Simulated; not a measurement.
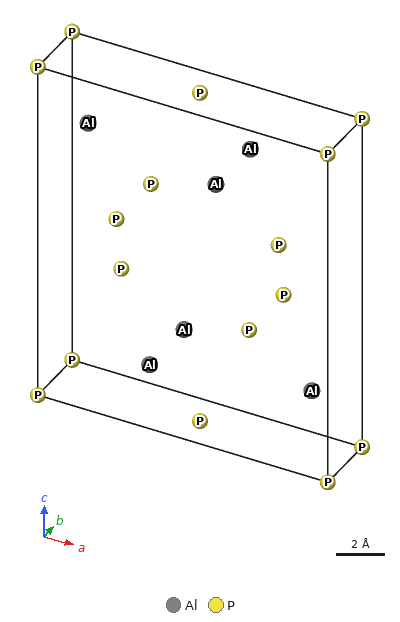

**Figure 1.** The input geometry (ball-and-stick view of the cell 2 times as large as that of the calculation, set on its symmetry axes, seen slightly off an axis).

## Single-point calculation, with input and output: Al₂P₃

The run: single-point calculation of Al₂P₃ (C2/m, 5 atoms in the cell). Method and program: DFT, PBE, plane waves, PAW.

The structure was made by swapping elements on the sites of another compound; it need not be a known phase. The run did not end well.

### Input file
```yaml
crystal:
  lattice:
    - [6.38583671, -3.24785061, 0.00372495]
    - [6.38583671, 3.24785061, 0.00372495]
    - [-3.40840892, 0.0, 13.64864169]
  atoms:
    - { symbol: Al, position: [0.3857601, 0.3857601, 0.195047253] }
    - { symbol: Al, position: [0.6142399, 0.6142399, 0.804952747] }
    - { symbol: P, position: [0.0, 0.0, 0.0] }
    - { symbol: P, position: [0.2712316338, 0.2712316338, 0.6080658202] }
    - { symbol: P, position: [0.7287683662, 0.7287683662, 0.3919341798] }
basis:
  ecutwfc: 420
kpoints:
  mp_grid: { grid: [12, 12, 6] }
hamiltonian:
  xc: pbe
scf:
  occupations: { method: gaussian, width: 0.1 }
  max_iter: 50
output:
  forces: true
  eigenvalues: true
  stress: true
```

Hardware: 1 thread of Intel Xeon (Granite Rapids), 192 GiB of memory available, shared host.

Run as:
```bash
dft run input.yaml --threads 1 --pin off --max-ram 2560MiB --backend cpu --events-out ev --progress --plain --runs-dir out
```

### The program's output
```
Engine: dft, x86_64-unknown-linux-gnu
Pseudopotentials: kind: paw
Pseudopotential: Al, paw, valence charge 3, recommended cutoff 420 eV (normal), Al.paw
Pseudopotential: P, paw, valence charge 5, recommended cutoff 420 eV (normal), P.paw
Functional definition: PBE
  parameter kappa = 0.804
  parameter beta = 0.06672455060314922
  exchange = pbe_x(kappa = kappa, mu = beta*pi^2/3)
  correlation = pbe_c(beta = beta)
Crystal: 5 atoms, lattice volume = 566.235 Å³
Basis set: ecut = 420 eV, 11029 PW (Γ), exchange–correlation on 96×96×192 points (8 copies of the dense FFT grid, shifted against one another)
Bands: 16, of which v1, the nominal top of the filled ones, is band 11 counted from 1 (10 counted from 0)
Symmetry: 4 space group operations
Space group: C2/m (ITA 12), of the structure as read, at distance tolerance 8.3e-5 Å
k-points: 242 of 864
Non-local potential: Al, projectors of the file, l = 0: 2, l = 1: 2, l = 2: 1
Non-local potential: P, projectors of the file, l = 0: 2, l = 1: 2, l = 2: 2
PAW form: soft (Blöchl's): semilocal exchange-correlation on the pseudo side does not see the compensation charge
PAW one-centre angular grid: Al, 110 points (default); XC on 64 Gauss nodes
PAW one-centre angular grid: P, 110 points (default); XC on 64 Gauss nodes
Initial density: superposition of atomic densities (neutral atoms: chi_scale 0, normalization atom), corrected by the library's trained network
Initial wavefunctions: pseudopotential atomic-orbital guess
Functional: x = pbe(κ = 0.804, μ = 0.2195149727645171), c = pbe(β = 0.06672455060314922)
SCF iter   1: F=—  HF=-3325.202016 eV  |F-HF|=—  |Δ(HF+E_count)|=         —  Δρ=2.24e-2  dr2=2.76e1  ethr=1.77e-3  ⟨swp⟩=5.0  Hψ=17740  notcnv=0
preconditioner: auto → LDOS  [metal: Δε(μ)=0.000 eV  Ē_g=1.812 eV  σ=0.100 eV  W_gap=0.00  n_scr=38 (ndim 8)  ℏωp=6.0 eV  f_vac=0.221  D(μ)=39.99/eV (n_scr^D=422)  β→1.0]
SCF iter   2: F=—  HF=-3325.080867 eV  |F-HF|=—  |Δ(HF+E_count)|=   1.21e-1  Δρ=3.49e-2  dr2=2.83e1  ethr=1.77e-3  ⟨swp⟩=3.0  Hψ=9930  notcnv=0
SCF iter   3: F=—  HF=-3324.122936 eV  |F-HF|=—  |Δ(HF+E_count)|=   9.58e-1  Δρ=1.15e-2  dr2=2.15e0  ethr=1.77e-3  ⟨swp⟩=2.1  Hψ=9695  notcnv=0
SCF iter   4: F=—  HF=-3324.135467 eV  |F-HF|=—  |Δ(HF+E_count)|=   1.25e-2  Δρ=1.30e-2  dr2=8.13e0  ethr=1.77e-3  ⟨swp⟩=4.2  Hψ=7776  notcnv=0  defer=5  recentre
SCF iter   5: F=—  HF=-3324.064445 eV  |F-HF|=—  |Δ(HF+E_count)|=   7.10e-2  Δρ=4.97e-3  dr2=1.34e0  ethr=1.77e-3  ⟨swp⟩=1.1  Hψ=5813  notcnv=0
SCF iter   6: F=—  HF=-3324.063845 eV  |F-HF|=—  |Δ(HF+E_count)|=   6.00e-4  Δρ=2.90e-3  dr2=1.03e-1  ethr=1.77e-3  ⟨swp⟩=1.0  Hψ=3872  notcnv=0
SCF iter   7: F=—  HF=-3324.061565 eV  |F-HF|=—  |Δ(HF+E_count)|=   2.28e-3  Δρ=1.94e-3  dr2=1.25e-1  ethr=4.92e-4  ⟨swp⟩=1.0  Hψ=3873  notcnv=0
SCF iter   8: F=—  HF=-3324.060578 eV  |F-HF|=—  |Δ(HF+E_count)|=   9.87e-4  Δρ=9.18e-4  dr2=2.12e-2  ethr=4.92e-4  ⟨swp⟩=1.0  Hψ=3872  notcnv=0
SCF iter   9: F=—  HF=-3324.060351 eV  |F-HF|=—  |Δ(HF+E_count)|=   2.26e-4  Δρ=3.74e-4  dr2=3.85e-3  ethr=1.01e-4  ⟨swp⟩=1.2  Hψ=4004  notcnv=0
SCF iter  10: F=—  HF=-3324.060152 eV  |F-HF|=—  |Δ(HF+E_count)|=   1.99e-4  Δρ=1.69e-4  dr2=1.25e-3  ethr=1.83e-5  ⟨swp⟩=2.0  Hψ=5207  notcnv=0
SCF iter  11: F=—  HF=-3324.060150 eV  |F-HF|=—  |Δ(HF+E_count)|=   2.21e-6  Δρ=3.76e-5  dr2=5.21e-5  ethr=5.96e-6  ⟨swp⟩=1.3  Hψ=4070  notcnv=0
```

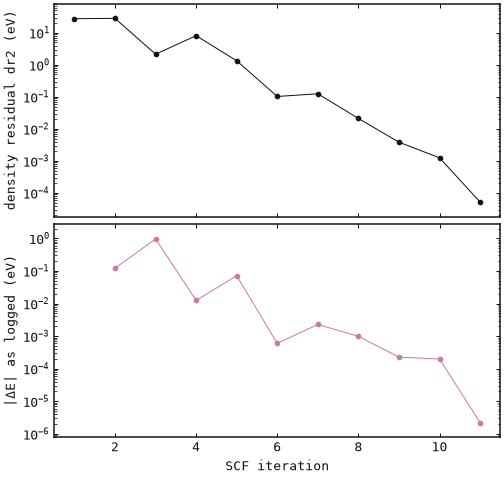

**Figure 2.** Convergence of the self-consistent field: density residual dr2 and size of the energy change against the SCF iteration. The run ended after 11 iterations.

### What the run reported

- outcome: stopped at the time limit
- space group (tolerance 0.01 Å): C2/m (12)
- wall time: 49 s
- peak memory: 1.9 GiB

A setting was made wrong on purpose: a lattice typed in bohr (`crystal.lattice`). Numbers in bohr are read as ångström, so the cell is 1.89 times too large and the atoms hardly bond. The run was cut off by its time limit, so the output is incomplete.
